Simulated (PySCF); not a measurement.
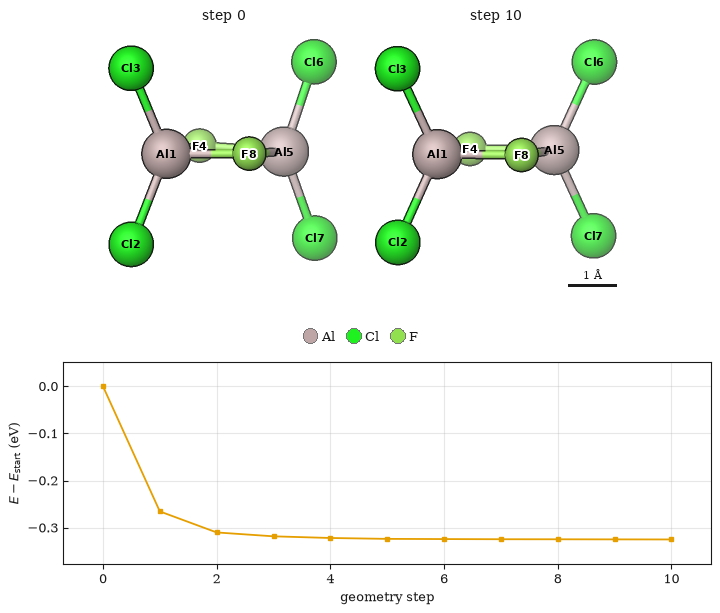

First and last geometry of a relaxation of Al₂Cl₄F₂, with the history of the run. The picture is a ball-and-stick view, seen at a tilt.

The start comes from GFN2-xTB. Its atoms were then displaced at random by about 0.03 Å.

All numbers below come from PBE0-D3(BJ)/def2-SVP geometry optimisation, gas phase (PySCF). 

What do the curves and the structures tell?

It converged. After 10 geometry steps the energy has fallen by 0.325 eV. The atom that moves furthest after the best rigid fit is Cl6 (0.20 Å). By element the largest moves are Cl 0.20 Å, F 0.08 Å, Al 0.07 Å. Among the contacts that change: Al5–Cl7 1.989 → 2.072 Å, Al1–Cl3 2.014 → 2.073 Å, Al5–F8 1.882 → 1.826 Å, Al1–F8 1.794 → 1.824 Å. Among the angles between lasting bonds that change: Cl6–Al5–Cl7 138.4° → 125.5°, F4–Al5–Cl6 103.2° → 110.8°, Cl2–Al1–Cl3 132.1° → 125.5°.

```
step  E − E(0), eV
   0        0.0000
   1       -0.2655
   2       -0.3101
   3       -0.3183
   4       -0.3219
   5       -0.3237
   6       -0.3242
   7       -0.3245
   8       -0.3246
   9       -0.3248
  10       -0.3250
```

Timing: the PBE0-D3(BJ)/def2-SVP geometry optimisation behind this (8 atoms in its input) took 1.9 min of wall time on one thread of Arm Neoverse V1, with a peak memory of 0.57 GiB. The host was shared with other jobs, which can slow a run.
